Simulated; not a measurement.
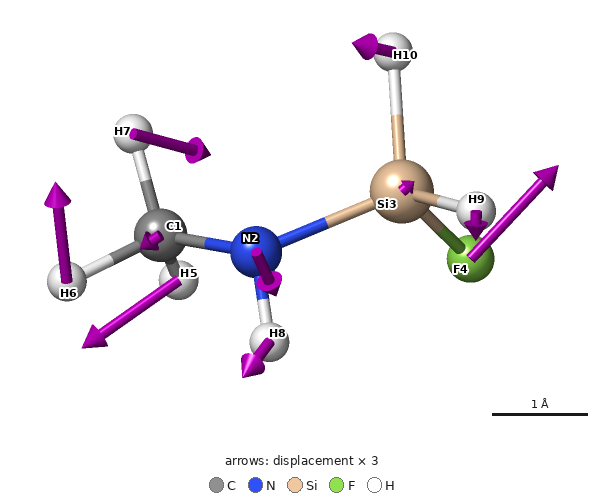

This is a relaxation of CH6FNSi (coarse preliminary run). The starting structure is drawn; purple arrows show the displacements, magnified 3 times. The two geometries are superimposed by the best rigid fit.

A ball-and-stick model, seen at a tilt.

The start comes from a force field.

These are results of RKS PBE-D4/def2-SVP, not measurements. Set-up: force threshold 0.03 eV/Å; at most 200 steps.

What happened in the run?

Answer. F4 moves most after the best rigid fit: 0.45 Å. Largest moves by element: F 0.45 Å, H 0.42 Å, N 0.23 Å, C 0.09 Å, Si 0.06 Å. Near-neighbour distances that change, for instance: Si3–F4 1.584 → 1.648 Å, N2–H8 0.972 → 1.023 Å, C1–H6 1.163 → 1.112 Å, N2–Si3 1.673 → 1.721 Å. Bond angles that change, for instance: Si3–N2–H8 105.1° → 117.8°, H9–Si3–H10 109.5° → 114.8°, N2–Si3–F4 110.0° → 114.9°. After 7 geometry steps the energy has fallen by 11.4 kcal/mol. The largest force component goes from 2.4 to 0.015 eV/Å.

Time and hardware: a run of the calculation behind this (10 atoms in its input) took 29 s (wall time) on 2 threads of AMD EPYC 7R13. Command: `dft run in.yaml --threads 2 --pin off --events-out ev --progress --plain --max-ram 32768MiB --backend cpu`. The host was shared with other jobs. The program was a development build.
